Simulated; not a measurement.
C₃H₁₂GaN: single-point calculation

C₃H₁₂GaN, set up with RKS M06-2X/def2-SVP.

The geometry comes from this level: PBE-D4/def2-SVP.

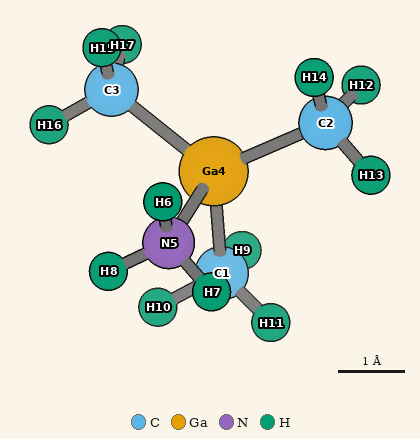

The structure (ball-and-stick view, seen at a tilt; atoms are numbered from 1 in the order of the input). Sticks mark near contacts. Bond lengths as drawn: C–Ga 2.01 Å, C–H 1.11 Å, Ga–N 2.20 Å and H–N 1.03 Å.

Input:
```yaml
crystal:
  periodic: [false, false, false]
  atoms:
    - {symbol: C, position_ang: [1.985792, 0.006248, -0.627342]}
    - {symbol: C, position_ang: [-0.993692, 1.721824, -0.620007]}
    - {symbol: C, position_ang: [-0.989607, -1.716361, -0.641183]}
    - {symbol: Ga, position_ang: [0.000480, 0.002128, -0.340587]}
    - {symbol: N, position_ang: [-0.002434, -0.011577, 1.862495]}
    - {symbol: H, position_ang: [-0.959084, 0.030721, 2.238360]}
    - {symbol: H, position_ang: [0.513590, 0.791698, 2.245524]}
    - {symbol: H, position_ang: [0.436274, -0.864171, 2.235151]}
    - {symbol: H, position_ang: [2.215860, -0.019391, -1.713808]}
    - {symbol: H, position_ang: [2.481447, -0.880118, -0.176667]}
    - {symbol: H, position_ang: [2.473049, 0.917336, -0.219242]}
    - {symbol: H, position_ang: [-1.076600, 1.944383, -1.705183]}
    - {symbol: H, position_ang: [-0.478246, 2.589997, -0.156252]}
    - {symbol: H, position_ang: [-2.030010, 1.684159, -0.221664]}
    - {symbol: H, position_ang: [-2.003512, -1.707007, -0.186927]}
    - {symbol: H, position_ang: [-0.442766, -2.597859, -0.243711]}
    - {symbol: H, position_ang: [-1.130553, -1.892010, -1.728967]}
basis:
  gaussian: {orbitals: def2-SVP, final_grid: {core_spheres: 8, valence_spheres: 7, degree: 23}, point_charges: [{charge: -1.00, position_ang: [7.350, -0.058, -0.640]}]}
hamiltonian: {xc: {name: M06-2X}}
scf: {omitted_lower_state_checks: [starts]}
output: {forces: true}
```

Hardware: 4 threads of Arm Neoverse V2, 23 GiB of memory available, shared host.

Command:
```bash
dft run in.yaml --threads 4 --pin off --events-out ev --progress --plain --max-ram 4787MiB
```

Output:
```
Error: YAML parse error: error: line 23 column 19: hamiltonian.xc: no functional is named "M06-2X"; the names, which are not case-sensitive, are SVWN5, SPW92, PBE, PBE0, PBEsol, revPBE, revPBE0, RPBE, rPW86-PBE, HSE06, wPBEh, LC-wPBE, HISS, HF, BLYP, B3LYP, B3LYP5, BHLYP, CAM-B3LYP, r2SCAN, r2SCANh, r2SCAN0, r2SCAN50, B97, wB97, wB97X, wB97X-V, B97M-V, wB97M-V, B2PLYP, B2GP-PLYP, PBE0-DH, PBE-QIDH
  --> <input>:23:19
   |
21 | basis:
22 |   gaussian: {orbitals: def2-SVP, final_grid: {core_spheres: 8, valence_spheres: 7, …
23 | hamiltonian: {xc: {name: M06-2X}}
   |                   ^ hamiltonian.xc: no functional is named "M06-2X"; the names, which are not case-sensitive, are SVWN5, SPW92, PBE, PBE0, PBEsol, revPBE, revPBE0, RPBE, rPW86-PBE, HSE06, wPBEh, LC-wPBE, HISS, HF, BLYP, B3LYP, B3LYP5, BHLYP, CAM-B3LYP, r2SCAN, r2SCANh, r2SCAN0, r2SCAN50, B97, wB97, wB97X, wB97X-V, B97M-V, wB97M-V, B2PLYP, B2GP-PLYP, PBE0-DH, PBE-QIDH
24 | scf: {omitted_lower_state_checks: [starts]}
25 | output: {forces: true}
   |
```

Outcome:

```csv
quantity,value
outcome,refused by the program
```

Diagnosis:

The input was spoiled on purpose: method. The program refused the input: “YAML parse error: error: line 23 column 19: hamiltonian.xc: no functional is named "M06-2X" …”

Cost: the run behind this (17 atoms in its input) lasted 0.05 s of wall time on 4 threads of Arm Neoverse V2. The machine was shared with other jobs. The program was a development build.
